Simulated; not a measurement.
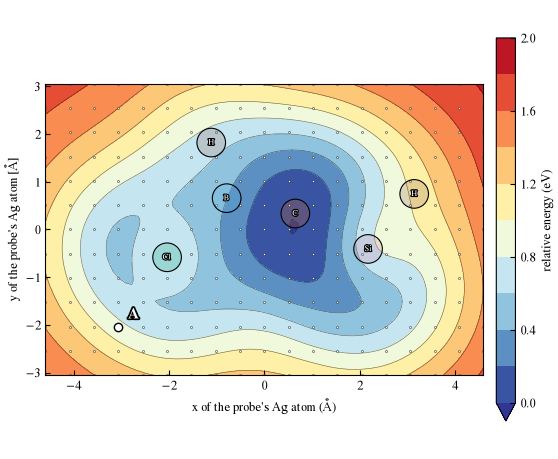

CH₂BClSi (SMILES [SiH]#CBCl) with the probe Ag+. The probe is moved over a plane parallel to the molecule's main plane, 2.30 Å above it. First axis: x of the probe's Ag atom. Second axis: y of the probe's Ag atom. Nothing is relaxed (molecule and probe rigid). The scan uses a 19 × 13 grid. Points are written as (first, second). All energies are given in eV relative to the lowest grid point. Computed with an electronic-structure code, RKS PBE0-D4/def2-SVP.

The picture shows filled contours, dots at the grid points, labelled circles for the molecule's atoms, projected on the plane, the point A. Between grid points the surface is interpolated.

Which way does the force act at A, and how strong is it?

Answer. A, at (−3.06 Å, −2.04 Å), is not a stationary point. The computed force is 0.52 eV/Å in the plane, pointing up and right in the picture (components 0.30 and 0.42 eV/Å).

Cost: the run behind this (7 atoms in its input) needed 51 min (wall time) on one thread of Arm Neoverse N1. The host was shared with other jobs. The program was a development build.
